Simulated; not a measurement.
# SVWN5/def2-TZVP run of CH6Si (methylsilane)

What is the electronic atomisation energy of CH6Si (methylsilane) at SVWN5/def2-TZVP? 

The calculation is run with an electronic-structure code.

45 further runs of the same task are left out: 45 set aside as unsound or not needed.

### Step 1. The molecule

CH6Si: 8 atoms, total charge 0, spin state singlet. As SMILES, `C[SiH3]`. The shape is that of a PBE0-D4/def2-TZVP optimisation.

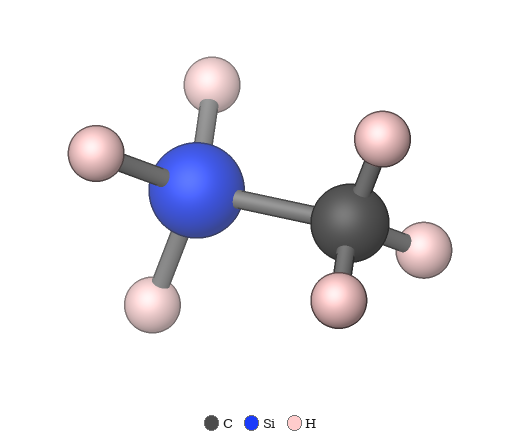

Viewed from a chosen angle; carbon dark grey, silicon blue, hydrogen pink.

### Step 2. The energy at SVWN5/def2-TZVP

The input, molecule.yaml:

```yaml
crystal:
  periodic: [false, false, false]
  atoms:
    - symbol: C
      position_ang: [-0.181500, 0.239740, -0.940300]
    - symbol: Si
      position_ang: [0.162420, -0.214550, 0.841500]
    - symbol: H
      position_ang: [-1.240470, 0.112510, -1.175580]
    - symbol: H
      position_ang: [0.395470, -0.391420, -1.619800]
    - symbol: H
      position_ang: [0.086600, 1.280720, -1.133860]
    - symbol: H
      position_ang: [-0.624960, 0.646220, 1.765390]
    - symbol: H
      position_ang: [1.605560, -0.040010, 1.159870]
    - symbol: H
      position_ang: [-0.203110, -1.633210, 1.102780]
basis:
  gaussian:
    orbitals: def2-TZVP
hamiltonian:
  xc: {name: SVWN5}
accuracy: high
output: {orbitals: {seedname: orbitals}}
```

On the command line:

```bash
dft run molecule.yaml --threads 1 --pin off --max-ram 3480MiB --events-out events.jsonl --progress --plain --runs-dir runs
```

Standard output:

```text
Warning: RAYON_NUM_THREADS=1 ignored (pool sized by the plan → 1); use --threads N
Functional definition: SVWN5
  name "SVWN5"
  exchange = slater_x
  correlation = vwn5_c
1981 factors; integrals over basis functions are off by at most 3.8e-9 eV
mean field evaluation 1: about -8961.0006 eV, gradient 6.3e1 eV
mean field evaluation 2: about -8947.2947 eV, gradient 8.6e1 eV
mean field evaluation 4: about -8970.0523 eV, gradient 2.7e0 eV
mean field evaluation 8: about -8970.0719 eV, gradient 8.8e-2 eV
mean field evaluation 16: about -8970.0719 eV, gradient 4.4e-6 eV
mean field -8970.07188966 eV, -329.6440618119 hartree, gradient 1.9e-8 eV, S^2 0.000000; 0 other end points of the search recorded, 0 dependent functions left out
reference -8970.07189328 eV, -329.6440619448 hartree; 13, 13 occupied and 91, 91 virtual orbitals, 1981 factors
Total energy: -8970.07189328 eV, -329.6440619448 hartree
```

It took 4.2 s on 1 thread of Arm Neoverse V2, shared host; peak memory 0.24 GiB.

### Step 3. The C atom

The input, in.yaml:

```yaml
crystal:
  periodic: [false, false, false]
  atoms:
    - {symbol: C, position_ang: [0.000000, 0.000000, 0.000000]}
basis:
  gaussian: {orbitals: def2-TZVP}
magnetization: {spin_polarized: true, initial_magnetization: 2}
hamiltonian: {xc: {name: SVWN5}}
accuracy: high
```

On the command line:

```bash
dft run in.yaml --threads 1 --pin off --max-ram 3480MiB --events-out events.jsonl --progress --plain --runs-dir runs
```

Standard output:

```text
Warning: RAYON_NUM_THREADS=1 ignored (pool sized by the plan → 1); use --threads N
[... 4 set-up lines as earlier in the session ...]
312 factors; integrals over basis functions are off by at most 3.1e-9 eV
mean field evaluation 1: about -1019.3029 eV, gradient 6.2e0 eV
mean field evaluation 2: about -1019.3345 eV, gradient 6.0e0 eV
mean field evaluation 4: about -1019.5353 eV, gradient 9.0e-1 eV
mean field evaluation 8: about -1019.5396 eV, gradient 3.3e-3 eV
mean field evaluation 16: about -1019.4684 eV, gradient 3.7e0 eV
mean field evaluation 32: about -1019.5396 eV, gradient 5.0e-2 eV
mean field -1019.53958246 eV, -37.4673885866 hartree, gradient 3.6e-8 eV, S^2 2.002547; 2 other end points of the search recorded, 0 dependent functions left out
reference -1019.53958426 eV, -37.4673886529 hartree; 4, 2 occupied and 27, 29 virtual orbitals, 312 factors
Total energy: -1019.53958426 eV, -37.4673886529 hartree
```

Run time: 0.36 s. Hardware: 1 thread of Arm Neoverse V2, shared host.

### Step 4. The H atom

The input, input.yaml:

```yaml
basis:
  gaussian: {orbitals: def2-TZVP}
crystal:
  periodic: [false, false, false]
  atoms:
    - symbol: H
      position_ang: [0.000000, 0.000000, 0.000000]
accuracy: high
hamiltonian: {xc: {name: SVWN5}}
magnetization: {spin_polarized: true, initial_magnetization: 1}
```

Run the same way, it converges to -0.47834 Eh (log not shown).

### Step 5. The Si atom at the same level

The input, input.yaml:

```yaml
crystal:
  periodic: [false, false, false]
  atoms:
    - {symbol: Si, position_ang: [0.000000, 0.000000, 0.000000]}
basis:
  gaussian:
    orbitals: def2-TZVP
magnetization:
  spin_polarized: true
  initial_magnetization: 2
hamiltonian:
  xc: {name: SVWN5}
accuracy: high
```

Run the same way, it converges to -288.20743 Eh (log not shown).

### Step 6. Outcome

At SVWN5/def2-TZVP:

```
                     quantity          value
       molecule: total energy  -329.64406 Eh
        molecule: HOMO energy       -7.99 eV
        molecule: LUMO energy       -0.24 eV
      molecule: HOMO–LUMO gap        7.75 eV
         C atom: total energy   -37.46739 Eh
                 C atom: ⟨S²⟩          2.003
         H atom: total energy    -0.47834 Eh
                 H atom: ⟨S²⟩          0.750
        Si atom: total energy  -288.20743 Eh
                Si atom: ⟨S²⟩          2.002
electronic atomisation energy      29.910 eV
```

What this shows: Taking the molecule apart into free atoms costs 29.91 eV (690 kcal/mol), before zero-point energy and without spin-orbit coupling.
